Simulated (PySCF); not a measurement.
**Single-point calculation of C₂**

System: C₂.
Method: revPBE/aug-cc-pVTZ, RKS (PySCF 2.14.0).

A bond length was changed on purpose from its optimised value.

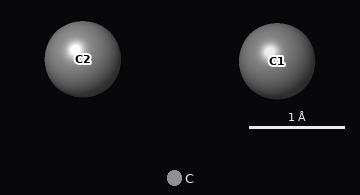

Figure 1. The structure as given in the input (ball-and-stick view, seen at a tilt; atoms are numbered from 1 in the order of the input). Sticks are drawn by distance; a stretched bond gets none, so the picture shows separate pieces.

**Input file (run.py)**
```python
from pyscf import gto, dft

mol = gto.M(
    atom=[
    ('C', (0.000000, 0.000000, -0.928640)),
    ('C', (0.000000, 0.000000, 1.160760)),
],
    basis='aug-cc-pvtz',
    verbose=3,
    max_memory=1860,
    charge=0,
    spin=0,
)

mf = dft.RKS(mol, xc='revpbe')
mf.grids.level = 5
mf.conv_tol = 1e-10
mf.kernel()
if not mf.converged:
    mf = mf.newton().run(mf.mo_coeff, mf.mo_occ)

etot = mf.e_tot
print('Final energy', etot)
```

Hardware: 1 thread of Intel Xeon @ 2.90GHz (Ice Lake), 16 GiB of memory available, shared host.

Launched with:
```bash
OMP_NUM_THREADS=1 python run.py
```

**Log**
```
SCF not converged.
SCF energy = -75.7486752749778

WARN: HOMO -0.22047523018858337 > LUMO -0.2309537423942346 was found in the canonicalized orbitals.

converged SCF energy = -75.7493261220443
Final energy -75.74932612204425
```

**Key numbers**

```json
{"quantity": "outcome", "value": "converged"}
{"quantity": "total energy", "value": "−75.749326 hartree"}
{"quantity": "basis functions", "value": "92"}
{"quantity": "HOMO", "value": "−6.00 eV"}
{"quantity": "LUMO", "value": "−6.28 eV"}
{"quantity": "dipole moment", "value": "0.00 D"}
{"quantity": "wall time", "value": "23 s"}
{"quantity": "peak memory", "value": "0.46 GiB"}
```

**Notes**

Further notes kept with the run: occupied level above an empty one.
